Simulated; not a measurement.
## TaHCl4F2: molecular dynamics (part 1 of 5)

TaHCl4F2, computed with RKS LDA/def2-SVP.

It belongs to a series of runs on one base structure; here: dynamics from the highest image of the converged band.

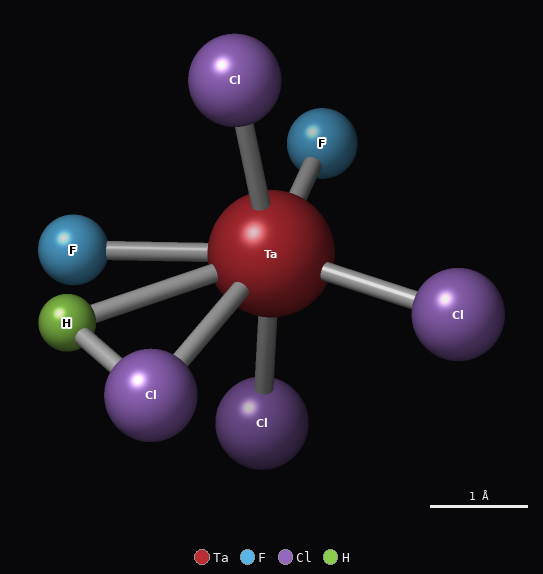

**Figure 1.** The input geometry (ball-and-stick view, seen at a tilt). Sticks mark near contacts.

Input:
```yaml
crystal:
  periodic: [false, false, false]
  atoms:
    - { symbol: Ta, position_ang: [-0.066934, 0.240803, 0.155392] }
    - { symbol: F, position_ang: [1.929553, -0.240475, 0.416718] }
    - { symbol: Cl, position_ang: [-0.235082, -0.266977, 2.403468] }
    - { symbol: Cl, position_ang: [0.557206, 0.589991, -2.041487] }
    - { symbol: Cl, position_ang: [-1.86206, 1.612005, 0.098536] }
    - { symbol: F, position_ang: [-0.761088, -1.416946, -0.286446] }
    - { symbol: Cl, position_ang: [1.380581, 2.260217, 0.803147] }
    - { symbol: H, position_ang: [2.109323, 0.918082, 0.67437] }
basis:
  gaussian: { orbitals: def2-SVP }
hamiltonian:
  xc: lda
md:
  timestep: 0.5
  n_steps: 200
  ensemble: nve
  temperature: 300.0
  initial_velocities: maxwell_boltzmann
  seed: 6388
```

Command:
```bash
dft run input.yaml --threads 4 --pin off --max-ram 5120MiB --backend cpu --events-out ev --progress --plain --runs-dir out
```

What the program printed:
```
Engine: dft, aarch64-unknown-linux-gnu
Functional definition: SPW92
  exchange = slater_x
  correlation = pw_c
1438 factors; their error is unknown
mean field evaluation 1: about -56878.8098 eV, gradient 4.5e1 eV
mean field evaluation 2: about -56806.7819 eV, gradient 2.2e2 eV
mean field evaluation 4: about -56881.7507 eV, gradient 1.9e1 eV
mean field evaluation 8: about -56882.3696 eV, gradient 2.3e-1 eV
mean field evaluation 16: about -56882.2849 eV, gradient 1.3e-3 eV
mean field -56882.28486005 eV, -2090.3854124095 hartree, gradient 3.9e-5 eV, S^2 0.000000; 0 other end points of the search recorded, 0 dependent functions left out
the calculation of the forces begins
reference -56882.28492221 eV, -2090.3854146938 hartree; 50, 50 occupied and 87, 87 virtual orbitals, 1438 factors
md step     0: t =     0.00 fs  T =   300.0 K  F+E_penalty+E_count = -56882.28486005 eV  E_kin = 0.232668 eV  conserved = -56882.05219205 eV  (31 SCF iters)
these checks for a lower state are left out or cut short: starts, cluster_reference, orbital_swaps, neighbouring_geometries, increment
1438 factors; their error is unknown
mean field -56882.28444570 eV, -2090.3853971822 hartree, gradient 1.8e-5 eV, S^2 0.000000; 0 other end points of the search recorded, 0 dependent functions left out
the calculation of the forces begins
reference -56882.28450785 eV, -2090.3853994661 hartree; 50, 50 occupied and 87, 87 virtual orbitals, 1438 factors
md step     1: t =     0.50 fs  T =   299.5 K  F+E_penalty+E_count = -56882.28444570 eV  E_kin = 0.232254 eV  conserved = -56882.05219192 eV  (33 SCF iters)
[... from here on the SCF iterations and repeated set-up lines of each step are left out, up to the last step ...]
md step     2: t =     1.00 fs  T =   298.0 K  F+E_penalty+E_count = -56882.28327822 eV  E_kin = 0.231088 eV  conserved = -56882.05219051 eV  (33 SCF iters)
md step     3: t =     1.50 fs  T =   295.5 K  F+E_penalty+E_count = -56882.28138274 eV  E_kin = 0.229195 eV  conserved = -56882.05218806 eV  (33 SCF iters)
md step     4: t =     2.00 fs  T =   292.2 K  F+E_penalty+E_count = -56882.27880382 eV  E_kin = 0.226620 eV  conserved = -56882.05218418 eV  (33 SCF iters)
md step     5: t =     2.50 fs  T =   288.1 K  F+E_penalty+E_count = -56882.27560566 eV  E_kin = 0.223426 eV  conserved = -56882.05217925 eV  (33 SCF iters)
md step     6: t =     3.00 fs  T =   283.3 K  F+E_penalty+E_count = -56882.27186908 eV  E_kin = 0.219696 eV  conserved = -56882.05217358 eV  (33 SCF iters)
md step     7: t =     3.50 fs  T =   277.9 K  F+E_penalty+E_count = -56882.26768812 eV  E_kin = 0.215521 eV  conserved = -56882.05216713 eV  (33 SCF iters)
md step     8: t =     4.00 fs  T =   272.1 K  F+E_penalty+E_count = -56882.26316674 eV  E_kin = 0.211006 eV  conserved = -56882.05216037 eV  (33 SCF iters)
md step     9: t =     4.50 fs  T =   265.9 K  F+E_penalty+E_count = -56882.25841350 eV  E_kin = 0.206260 eV  conserved = -56882.05215352 eV  (33 SCF iters)
md step    10: t =     5.00 fs  T =   259.7 K  F+E_penalty+E_count = -56882.25353709 eV  E_kin = 0.201390 eV  conserved = -56882.05214706 eV  (33 SCF iters)
md step    11: t =     5.50 fs  T =   253.4 K  F+E_penalty+E_count = -56882.24864089 eV  E_kin = 0.196500 eV  conserved = -56882.05214114 eV  (33 SCF iters)
md step    12: t =     6.00 fs  T =   247.2 K  F+E_penalty+E_count = -56882.24381921 eV  E_kin = 0.191683 eV  conserved = -56882.05213605 eV  (33 SCF iters)
md step    13: t =     6.50 fs  T =   241.1 K  F+E_penalty+E_count = -56882.23915338 eV  E_kin = 0.187021 eV  conserved = -56882.05213191 eV  (33 SCF iters)
md step    14: t =     7.00 fs  T =   235.4 K  F+E_penalty+E_count = -56882.23470991 eV  E_kin = 0.182581 eV  conserved = -56882.05212903 eV  (33 SCF iters)
md step    15: t =     7.50 fs  T =   230.0 K  F+E_penalty+E_count = -56882.23053850 eV  E_kin = 0.178412 eV  conserved = -56882.05212689 eV  (33 SCF iters)
md step    16: t =     8.00 fs  T =   225.1 K  F+E_penalty+E_count = -56882.22667369 eV  E_kin = 0.174548 eV  conserved = -56882.05212565 eV  (33 SCF iters)
md step    17: t =     8.50 fs  T =   220.5 K  F+E_penalty+E_count = -56882.22313538 eV  E_kin = 0.171010 eV  conserved = -56882.05212515 eV  (33 SCF iters)
md step    18: t =     9.00 fs  T =   216.4 K  F+E_penalty+E_count = -56882.21993133 eV  E_kin = 0.167806 eV  conserved = -56882.05212523 eV  (32 SCF iters)
md step    19: t =     9.50 fs  T =   212.7 K  F+E_penalty+E_count = -56882.21705989 eV  E_kin = 0.164934 eV  conserved = -56882.05212568 eV  (33 SCF iters)
md step    20: t =    10.00 fs  T =   209.4 K  F+E_penalty+E_count = -56882.21451296 eV  E_kin = 0.162387 eV  conserved = -56882.05212635 eV  (32 SCF iters)
md step    21: t =    10.50 fs  T =   206.5 K  F+E_penalty+E_count = -56882.21227865 eV  E_kin = 0.160152 eV  conserved = -56882.05212712 eV  (33 SCF iters)
md step    22: t =    11.00 fs  T =   204.0 K  F+E_penalty+E_count = -56882.21034342 eV  E_kin = 0.158216 eV  conserved = -56882.05212784 eV  (33 SCF iters)
md step    23: t =    11.50 fs  T =   201.9 K  F+E_penalty+E_count = -56882.20869372 eV  E_kin = 0.156565 eV  conserved = -56882.05212845 eV  (33 SCF iters)
md step    24: t =    12.00 fs  T =   200.1 K  F+E_penalty+E_count = -56882.20731690 eV  E_kin = 0.155188 eV  conserved = -56882.05212901 eV  (33 SCF iters)
md step    25: t =    12.50 fs  T =   198.7 K  F+E_penalty+E_count = -56882.20620114 eV  E_kin = 0.154072 eV  conserved = -56882.05212955 eV  (33 SCF iters)
md step    26: t =    13.00 fs  T =   197.5 K  F+E_penalty+E_count = -56882.20533506 eV  E_kin = 0.153205 eV  conserved = -56882.05213014 eV  (33 SCF iters)
md step    27: t =    13.50 fs  T =   196.7 K  F+E_penalty+E_count = -56882.20470678 eV  E_kin = 0.152576 eV  conserved = -56882.05213085 eV  (33 SCF iters)
md step    28: t =    14.00 fs  T =   196.2 K  F+E_penalty+E_count = -56882.20430259 eV  E_kin = 0.152171 eV  conserved = -56882.05213173 eV  (33 SCF iters)
md step    29: t =    14.50 fs  T =   196.0 K  F+E_penalty+E_count = -56882.20410579 eV  E_kin = 0.151973 eV  conserved = -56882.05213289 eV  (33 SCF iters)
md step    30: t =    15.00 fs  T =   195.9 K  F+E_penalty+E_count = -56882.20409527 eV  E_kin = 0.151961 eV  conserved = -56882.05213440 eV  (33 SCF iters)
md step    31: t =    15.50 fs  T =   196.1 K  F+E_penalty+E_count = -56882.20424449 eV  E_kin = 0.152108 eV  conserved = -56882.05213631 eV  (33 SCF iters)
md step    32: t =    16.00 fs  T =   196.5 K  F+E_penalty+E_count = -56882.20452082 eV  E_kin = 0.152382 eV  conserved = -56882.05213864 eV  (33 SCF iters)
md step    33: t =    16.50 fs  T =   196.9 K  F+E_penalty+E_count = -56882.20488525 eV  E_kin = 0.152744 eV  conserved = -56882.05214134 eV  (33 SCF iters)
md step    34: t =    17.00 fs  T =   197.5 K  F+E_penalty+E_count = -56882.20529283 eV  E_kin = 0.153148 eV  conserved = -56882.05214442 eV  (33 SCF iters)
md step    35: t =    17.50 fs  T =   198.0 K  F+E_penalty+E_count = -56882.20569330 eV  E_kin = 0.153546 eV  conserved = -56882.05214777 eV  (33 SCF iters)
md step    36: t =    18.00 fs  T =   198.4 K  F+E_penalty+E_count = -56882.20603267 eV  E_kin = 0.153881 eV  conserved = -56882.05215126 eV  (33 SCF iters)
md step    37: t =    18.50 fs  T =   198.7 K  F+E_penalty+E_count = -56882.20625513 eV  E_kin = 0.154100 eV  conserved = -56882.05215474 eV  (33 SCF iters)
md step    38: t =    19.00 fs  T =   198.8 K  F+E_penalty+E_count = -56882.20630546 eV  E_kin = 0.154147 eV  conserved = -56882.05215804 eV  (31 SCF iters)
md step    39: t =    19.50 fs  T =   198.5 K  F+E_penalty+E_count = -56882.20613183 eV  E_kin = 0.153971 eV  conserved = -56882.05216091 eV  (33 SCF iters)
md step    40: t =    20.00 fs  T =   198.0 K  F+E_penalty+E_count = -56882.20568893 eV  E_kin = 0.153526 eV  conserved = -56882.05216324 eV  (33 SCF iters)
md step    41: t =    20.50 fs  T =   197.0 K  F+E_penalty+E_count = -56882.20494095 eV  E_kin = 0.152776 eV  conserved = -56882.05216480 eV  (33 SCF iters)
md step    42: t =    21.00 fs  T =   195.6 K  F+E_penalty+E_count = -56882.20386468 eV  E_kin = 0.151699 eV  conserved = -56882.05216542 eV  (33 SCF iters)
md step    43: t =    21.50 fs  T =   193.8 K  F+E_penalty+E_count = -56882.20245195 eV  E_kin = 0.150287 eV  conserved = -56882.05216496 eV  (33 SCF iters)
md step    44: t =    22.00 fs  T =   191.5 K  F+E_penalty+E_count = -56882.20071163 eV  E_kin = 0.148548 eV  conserved = -56882.05216338 eV  (33 SCF iters)
md step    45: t =    22.50 fs  T =   188.9 K  F+E_penalty+E_count = -56882.19867051 eV  E_kin = 0.146510 eV  conserved = -56882.05216078 eV  (33 SCF iters)
md step    46: t =    23.00 fs  T =   186.0 K  F+E_penalty+E_count = -56882.19637257 eV  E_kin = 0.144215 eV  conserved = -56882.05215708 eV  (33 SCF iters)
md step    47: t =    23.50 fs  T =   182.7 K  F+E_penalty+E_count = -56882.19387774 eV  E_kin = 0.141725 eV  conserved = -56882.05215254 eV  (33 SCF iters)
md step    48: t =    24.00 fs  T =   179.4 K  F+E_penalty+E_count = -56882.19125831 eV  E_kin = 0.139111 eV  conserved = -56882.05214751 eV  (34 SCF iters)
md step    49: t =    24.50 fs  T =   175.9 K  F+E_penalty+E_count = -56882.18859425 eV  E_kin = 0.136452 eV  conserved = -56882.05214233 eV  (34 SCF iters)
md step    50: t =    25.00 fs  T =   172.6 K  F+E_penalty+E_count = -56882.18596753 eV  E_kin = 0.133830 eV  conserved = -56882.05213740 eV  (33 SCF iters)
md step    51: t =    25.50 fs  T =   169.3 K  F+E_penalty+E_count = -56882.18345592 eV  E_kin = 0.131323 eV  conserved = -56882.05213311 eV  (33 SCF iters)
md step    52: t =    26.00 fs  T =   166.3 K  F+E_penalty+E_count = -56882.18112730 eV  E_kin = 0.128997 eV  conserved = -56882.05213019 eV  (33 SCF iters)
md step    53: t =    26.50 fs  T =   163.6 K  F+E_penalty+E_count = -56882.17903287 eV  E_kin = 0.126905 eV  conserved = -56882.05212807 eV  (34 SCF iters)
md step    54: t =    27.00 fs  T =   161.3 K  F+E_penalty+E_count = -56882.17720601 eV  E_kin = 0.125079 eV  conserved = -56882.05212726 eV  (33 SCF iters)
md step    55: t =    27.50 fs  T =   159.3 K  F+E_penalty+E_count = -56882.17565911 eV  E_kin = 0.123531 eV  conserved = -56882.05212766 eV  (33 SCF iters)
md step    56: t =    28.00 fs  T =   157.6 K  F+E_penalty+E_count = -56882.17438500 eV  E_kin = 0.122256 eV  conserved = -56882.05212916 eV  (33 SCF iters)
md step    57: t =    28.50 fs  T =   156.3 K  F+E_penalty+E_count = -56882.17335961 eV  E_kin = 0.121228 eV  conserved = -56882.05213143 eV  (31 SCF iters)
md step    58: t =    29.00 fs  T =   155.3 K  F+E_penalty+E_count = -56882.17254651 eV  E_kin = 0.120413 eV  conserved = -56882.05213378 eV  (34 SCF iters)
md step    59: t =    29.50 fs  T =   154.4 K  F+E_penalty+E_count = -56882.17190374 eV  E_kin = 0.119767 eV  conserved = -56882.05213632 eV  (34 SCF iters)
md step    60: t =    30.00 fs  T =   153.8 K  F+E_penalty+E_count = -56882.17138844 eV  E_kin = 0.119250 eV  conserved = -56882.05213871 eV  (34 SCF iters)
md step    61: t =    30.50 fs  T =   153.2 K  F+E_penalty+E_count = -56882.17096231 eV  E_kin = 0.118822 eV  conserved = -56882.05214013 eV  (33 SCF iters)
md step    62: t =    31.00 fs  T =   152.7 K  F+E_penalty+E_count = -56882.17059808 eV  E_kin = 0.118457 eV  conserved = -56882.05214127 eV  (33 SCF iters)
md step    63: t =    31.50 fs  T =   152.3 K  F+E_penalty+E_count = -56882.17027933 eV  E_kin = 0.118138 eV  conserved = -56882.05214138 eV  (34 SCF iters)
md step    64: t =    32.00 fs  T =   152.0 K  F+E_penalty+E_count = -56882.17000403 eV  E_kin = 0.117864 eV  conserved = -56882.05214043 eV  (34 SCF iters)
md step    65: t =    32.50 fs  T =   151.7 K  F+E_penalty+E_count = -56882.16978405 eV  E_kin = 0.117645 eV  conserved = -56882.05213897 eV  (34 SCF iters)
md step    66: t =    33.00 fs  T =   151.5 K  F+E_penalty+E_count = -56882.16964230 eV  E_kin = 0.117505 eV  conserved = -56882.05213696 eV  (33 SCF iters)
md step    67: t =    33.50 fs  T =   151.5 K  F+E_penalty+E_count = -56882.16961083 eV  E_kin = 0.117476 eV  conserved = -56882.05213462 eV  (33 SCF iters)
md step    68: t =    34.00 fs  T =   151.6 K  F+E_penalty+E_count = -56882.16972711 eV  E_kin = 0.117595 eV  conserved = -56882.05213218 eV  (34 SCF iters)
md step    69: t =    34.50 fs  T =   152.0 K  F+E_penalty+E_count = -56882.17003012 eV  E_kin = 0.117900 eV  conserved = -56882.05212979 eV  (34 SCF iters)
md step    70: t =    35.00 fs  T =   152.7 K  F+E_penalty+E_count = -56882.17055687 eV  E_kin = 0.118429 eV  conserved = -56882.05212780 eV  (33 SCF iters)
md step    71: t =    35.50 fs  T =   153.7 K  F+E_penalty+E_count = -56882.17133849 eV  E_kin = 0.119212 eV  conserved = -56882.05212653 eV  (33 SCF iters)
md step    72: t =    36.00 fs  T =   155.1 K  F+E_penalty+E_count = -56882.17239684 eV  E_kin = 0.120271 eV  conserved = -56882.05212588 eV  (33 SCF iters)
md step    73: t =    36.50 fs  T =   156.8 K  F+E_penalty+E_count = -56882.17374238 eV  E_kin = 0.121617 eV  conserved = -56882.05212584 eV  (33 SCF iters)
md step    74: t =    37.00 fs  T =   158.9 K  F+E_penalty+E_count = -56882.17537287 eV  E_kin = 0.123246 eV  conserved = -56882.05212692 eV  (33 SCF iters)
md step    75: t =    37.50 fs  T =   161.4 K  F+E_penalty+E_count = -56882.17727111 eV  E_kin = 0.125142 eV  conserved = -56882.05212901 eV  (33 SCF iters)
md step    76: t =    38.00 fs  T =   164.1 K  F+E_penalty+E_count = -56882.17940517 eV  E_kin = 0.127273 eV  conserved = -56882.05213190 eV  (32 SCF iters)
md step    77: t =    38.50 fs  T =   167.1 K  F+E_penalty+E_count = -56882.18172921 eV  E_kin = 0.129594 eV  conserved = -56882.05213564 eV  (33 SCF iters)
md step    78: t =    39.00 fs  T =   170.3 K  F+E_penalty+E_count = -56882.18418427 eV  E_kin = 0.132044 eV  conserved = -56882.05214000 eV  (33 SCF iters)
md step    79: t =    39.50 fs  T =   173.5 K  F+E_penalty+E_count = -56882.18670067 eV  E_kin = 0.134556 eV  conserved = -56882.05214485 eV  (33 SCF iters)
md step    80: t =    40.00 fs  T =   176.7 K  F+E_penalty+E_count = -56882.18920097 eV  E_kin = 0.137051 eV  conserved = -56882.05215010 eV  (33 SCF iters)
md step    81: t =    40.50 fs  T =   179.8 K  F+E_penalty+E_count = -56882.19160335 eV  E_kin = 0.139448 eV  conserved = -56882.05215537 eV  (33 SCF iters)
md step    82: t =    41.00 fs  T =   182.7 K  F+E_penalty+E_count = -56882.19382689 eV  E_kin = 0.141666 eV  conserved = -56882.05216066 eV  (33 SCF iters)
md step    83: t =    41.50 fs  T =   185.2 K  F+E_penalty+E_count = -56882.19579551 eV  E_kin = 0.143631 eV  conserved = -56882.05216496 eV  (33 SCF iters)
md step    84: t =    42.00 fs  T =   187.3 K  F+E_penalty+E_count = -56882.19744569 eV  E_kin = 0.145277 eV  conserved = -56882.05216821 eV  (33 SCF iters)
md step    85: t =    42.50 fs  T =   189.0 K  F+E_penalty+E_count = -56882.19873117 eV  E_kin = 0.146561 eV  conserved = -56882.05217006 eV  (34 SCF iters)
md step    86: t =    43.00 fs  T =   190.1 K  F+E_penalty+E_count = -56882.19962870 eV  E_kin = 0.147458 eV  conserved = -56882.05217022 eV  (34 SCF iters)
md step    87: t =    43.50 fs  T =   190.8 K  F+E_penalty+E_count = -56882.20014199 eV  E_kin = 0.147973 eV  conserved = -56882.05216857 eV  (34 SCF iters)
md step    88: t =    44.00 fs  T =   191.0 K  F+E_penalty+E_count = -56882.20030321 eV  E_kin = 0.148138 eV  conserved = -56882.05216514 eV  (33 SCF iters)
md step    89: t =    44.50 fs  T =   190.8 K  F+E_penalty+E_count = -56882.20017106 eV  E_kin = 0.148011 eV  conserved = -56882.05216006 eV  (33 SCF iters)
md step    90: t =    45.00 fs  T =   190.4 K  F+E_penalty+E_count = -56882.19982578 eV  E_kin = 0.147671 eV  conserved = -56882.05215456 eV  (33 SCF iters)
md step    91: t =    45.50 fs  T =   189.8 K  F+E_penalty+E_count = -56882.19935725 eV  E_kin = 0.147208 eV  conserved = -56882.05214918 eV  (33 SCF iters)
md step    92: t =    46.00 fs  T =   189.2 K  F+E_penalty+E_count = -56882.19885290 eV  E_kin = 0.146708 eV  conserved = -56882.05214484 eV  (33 SCF iters)
md step    93: t =    46.50 fs  T =   188.6 K  F+E_penalty+E_count = -56882.19838239 eV  E_kin = 0.146240 eV  conserved = -56882.05214216 eV  (33 SCF iters)
md step    94: t =    47.00 fs  T =   188.0 K  F+E_penalty+E_count = -56882.19798505 eV  E_kin = 0.145843 eV  conserved = -56882.05214227 eV  (33 SCF iters)
md step    95: t =    47.50 fs  T =   187.6 K  F+E_penalty+E_count = -56882.19765915 eV  E_kin = 0.145514 eV  conserved = -56882.05214510 eV  (33 SCF iters)
md step    96: t =    48.00 fs  T =   187.2 K  F+E_penalty+E_count = -56882.19736013 eV  E_kin = 0.145210 eV  conserved = -56882.05215014 eV  (32 SCF iters)
md step    97: t =    48.50 fs  T =   186.8 K  F+E_penalty+E_count = -56882.19700649 eV  E_kin = 0.144850 eV  conserved = -56882.05215696 eV  (33 SCF iters)
md step    98: t =    49.00 fs  T =   186.1 K  F+E_penalty+E_count = -56882.19649154 eV  E_kin = 0.144327 eV  conserved = -56882.05216422 eV  (33 SCF iters)
md step    99: t =    49.50 fs  T =   185.1 K  F+E_penalty+E_count = -56882.19570255 eV  E_kin = 0.143532 eV  conserved = -56882.05217058 eV  (33 SCF iters)
md step   100: t =    50.00 fs  T =   183.6 K  F+E_penalty+E_count = -56882.19454100 eV  E_kin = 0.142366 eV  conserved = -56882.05217485 eV  (33 SCF iters)
md step   101: t =    50.50 fs  T =   181.5 K  F+E_penalty+E_count = -56882.19294154 eV  E_kin = 0.140765 eV  conserved = -56882.05217614 eV  (33 SCF iters)
md step   102: t =    51.00 fs  T =   178.9 K  F+E_penalty+E_count = -56882.19088591 eV  E_kin = 0.138712 eV  conserved = -56882.05217383 eV  (33 SCF iters)
md step   103: t =    51.50 fs  T =   175.7 K  F+E_penalty+E_count = -56882.18841062 eV  E_kin = 0.136242 eV  conserved = -56882.05216828 eV  (33 SCF iters)
md step   104: t =    52.00 fs  T =   172.1 K  F+E_penalty+E_count = -56882.18560526 eV  E_kin = 0.133445 eV  conserved = -56882.05215989 eV  (33 SCF iters)
md step   105: t =    52.50 fs  T =   168.2 K  F+E_penalty+E_count = -56882.18260476 eV  E_kin = 0.130455 eV  conserved = -56882.05214949 eV  (33 SCF iters)
md step   106: t =    53.00 fs  T =   164.3 K  F+E_penalty+E_count = -56882.17957504 eV  E_kin = 0.127437 eV  conserved = -56882.05213829 eV  (33 SCF iters)
md step   107: t =    53.50 fs  T =   160.6 K  F+E_penalty+E_count = -56882.17669447 eV  E_kin = 0.124567 eV  conserved = -56882.05212756 eV  (33 SCF iters)
md step   108: t =    54.00 fs  T =   157.3 K  F+E_penalty+E_count = -56882.17413375 eV  E_kin = 0.122015 eV  conserved = -56882.05211853 eV  (31 SCF iters)
md step   109: t =    54.50 fs  T =   154.6 K  F+E_penalty+E_count = -56882.17203616 eV  E_kin = 0.119924 eV  conserved = -56882.05211227 eV  (31 SCF iters)
md step   110: t =    55.00 fs  T =   152.7 K  F+E_penalty+E_count = -56882.17050053 eV  E_kin = 0.118391 eV  conserved = -56882.05210960 eV  (32 SCF iters)
md step   111: t =    55.50 fs  T =   151.4 K  F+E_penalty+E_count = -56882.16956909 eV  E_kin = 0.117458 eV  conserved = -56882.05211114 eV  (32 SCF iters)
md step   112: t =    56.00 fs  T =   151.0 K  F+E_penalty+E_count = -56882.16922060 eV  E_kin = 0.117104 eV  conserved = -56882.05211634 eV  (31 SCF iters)
md step   113: t =    56.50 fs  T =   151.2 K  F+E_penalty+E_count = -56882.16937424 eV  E_kin = 0.117249 eV  conserved = -56882.05212510 eV  (31 SCF iters)
```

Time and hardware: the LDA/def2-SVP dynamics run behind this (8 atoms in its input) took 4.9 min of wall time on 4 threads of Arm Neoverse V2, with a peak memory of 0.22 GiB. The host was shared, and the program was a development build.
